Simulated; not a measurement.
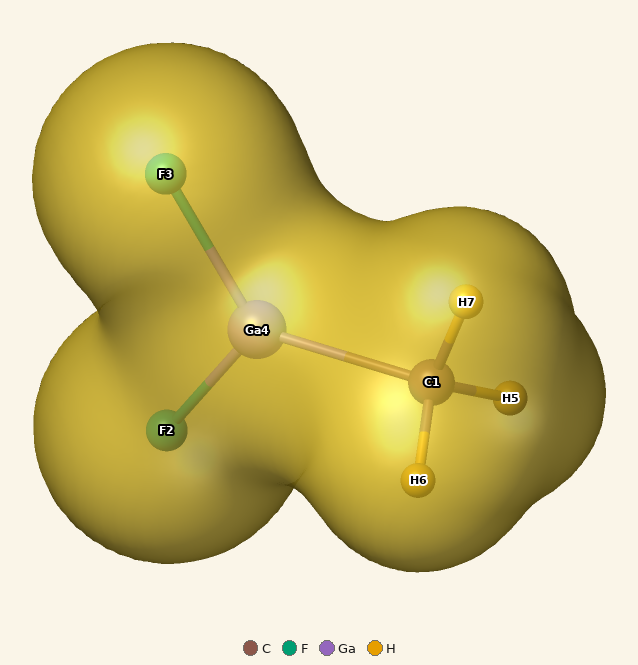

*CH₃F₂Ga (SMILES [CH3][Ga]([F])[F]). Isosurface of the total electron density at 0.05 e/Å³ (yellow), seen at a tilt.*

Geometry: PBE0-D3(BJ)/pcseg-1.

All numbers below come from isolated molecule in a Gaussian basis; Kohn-Sham density functional theory, functional PBE0.

```
atom    x (Å)    y (Å)    z (Å)
   C   0.3851  -0.6915   0.9296
   F  -1.3958   1.4626  -0.8006
   F   1.4218   1.2512  -1.5138
  Ga   0.1411   0.6563  -0.4440
   H  -0.2873  -1.5347   0.7379
   H   0.1341  -0.2660   1.9073
   H   1.4216  -1.0403   0.9353
```

How is the density connected at this value?

At this value the surface is in one piece. It bridges the sampled Ga–F (1.77 Å), C–Ga (1.94 Å) and C–H (1.09 Å) contacts, where the density stays above the isovalue. On the grid the lowest density along these lines, outside the cores, is 0.86 e/Å³ (Ga–F, 1.77 Å), 0.81 e/Å³ (C–Ga, 1.94 Å) and 1.8 e/Å³ (C–H, 1.09 Å).

Timing: the run behind this (7 atoms in its input) needed 5.4 s (wall time) on 2 threads of Arm Neoverse V1. Launch command: `dft run input.yaml --threads 2 --pin off --max-ram 4350MiB --events-out events.jsonl --progress --plain --runs-dir runs`. The host was shared with other jobs. The program was a development build.
